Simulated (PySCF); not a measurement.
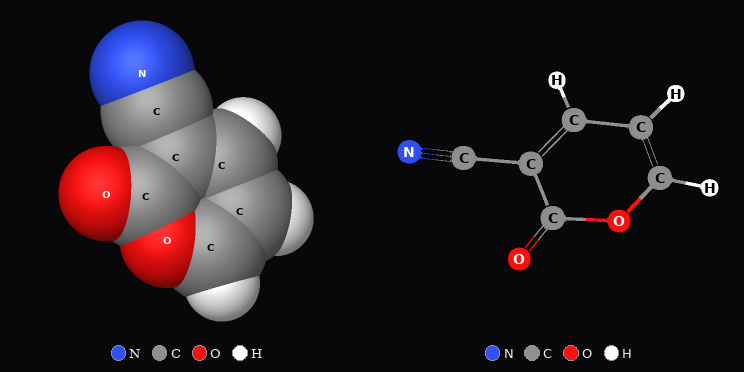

The same structure drawn twice, from different directions.

Computed geometry: GFN2-xTB optimisation. No frequency run is at hand to confirm it as a minimum.

> Which formula does it have?

C6H3NO2, 12 atoms: 6 carbon, 3 hydrogen, 1 nitrogen and 2 oxygen.

> Name some functional groups or characteristic bonds that it holds.

Among them: nitrile.

More results for the same structure follow; atom numbers are the same in all pictures, views and colours differ.

**Shape**

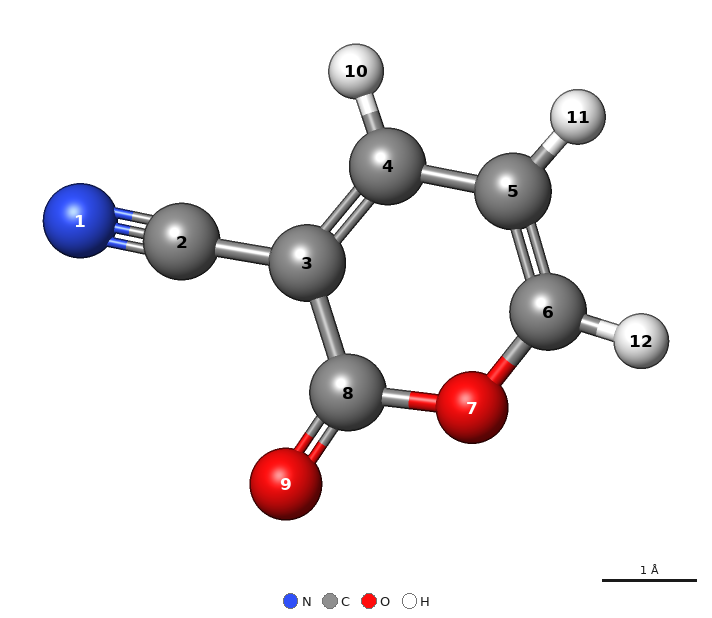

Atoms carry their numbers in the input. No frequency run is at hand to confirm it as a minimum.

Give the bond lengths.

```json
{"bond": "N1–C2", "length (Å)": "1.145", "order": "triple"}
{"bond": "C2–C3", "length (Å)": "1.413", "order": "single"}
{"bond": "C3–C4", "length (Å)": "1.365", "order": "aromatic"}
{"bond": "C3–C8", "length (Å)": "1.464", "order": "aromatic"}
{"bond": "C4–C5", "length (Å)": "1.416", "order": "aromatic"}
{"bond": "C4–H10", "length (Å)": "1.080", "order": "single"}
{"bond": "C5–C6", "length (Å)": "1.353", "order": "aromatic"}
{"bond": "C5–H11", "length (Å)": "1.075", "order": "single"}
{"bond": "C6–O7", "length (Å)": "1.326", "order": "aromatic"}
{"bond": "C6–H12", "length (Å)": "1.082", "order": "single"}
{"bond": "O7–C8", "length (Å)": "1.386", "order": "aromatic"}
{"bond": "C8–O9", "length (Å)": "1.198", "order": "double"}
```

**Dipole moment**

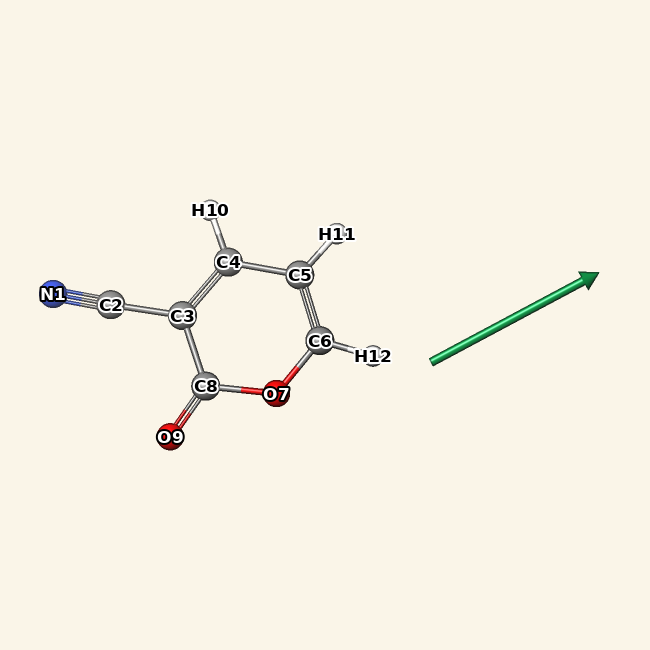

The arrow beside the molecule shows the direction of the dipole moment, from the negative to the positive end (its length means nothing). No frequency run is at hand to confirm it as a minimum. Method: CAM-B3LYP/def2-SVPD, gas phase (PySCF 2.14.0).

> Estimate the dipole moment.

7.43 D; it points from the side of N1 to the side of H11 (the outermost atoms at the two ends).

**Polarisability**

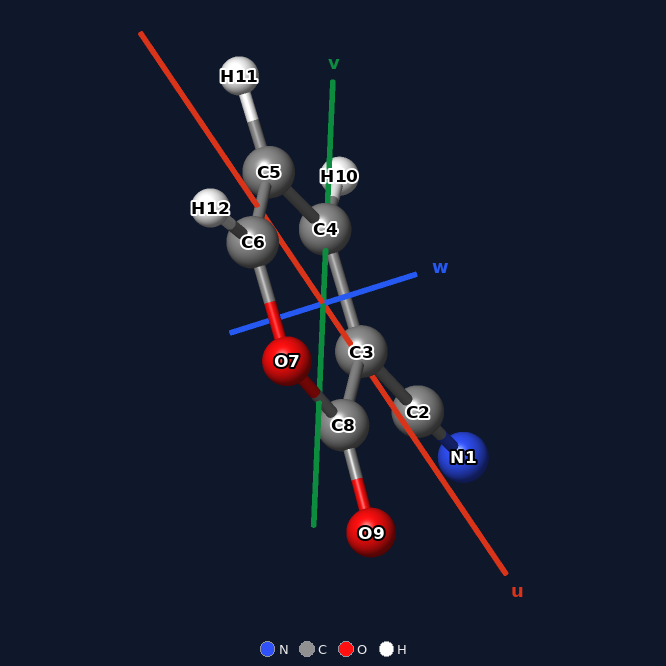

The lines u, v and w are the principal axes of the static dipole polarisability. No frequency run is at hand to confirm it as a minimum. Level of theory: CAM-B3LYP/def2-SVPD (PySCF 2.14.0).

> Along which axis is the molecule most polarisable, and along which least?

Most along u (in the molecular plane, close to the long direction N1···C6), least along w (normal to the molecular plane).

> Give the three principal values.

u 114.9, v 81.8, w 44.8 bohr³; mean 80.5, anisotropy 60.7 bohr³.

**Excitation**

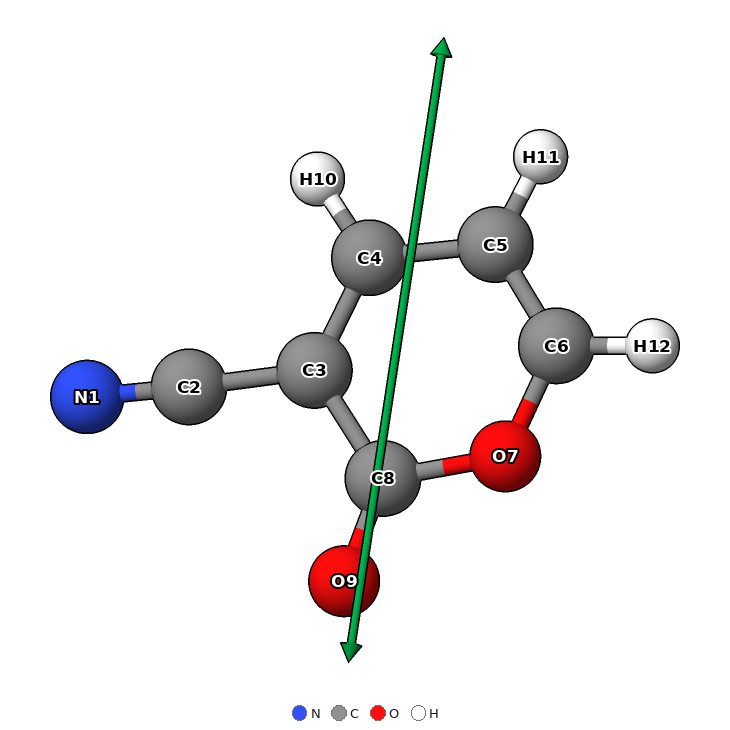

The double arrow shows the direction of the transition dipole to excited singlet state 6 (its length means nothing). No frequency run is at hand to confirm it as a minimum. Level of theory: TDDFT CAM-B3LYP/def2-SVPD, vertical, gas phase, core orbitals frozen in the response (PySCF 2.14.0).

> How is the transition polarised?

In the molecular plane, across the long direction N1···C6.

> Give its energy, strength and character.

6.65 eV (186 nm), oscillator strength 0.20, mainly HOMO−2 → LUMO (weight 0.66); transition dipole 2.81 D.

The TDDFT CAM-B3LYP/def2-SVPD run behind this (12 atoms in its input) took 36 s of wall time on one thread (processor not recorded).
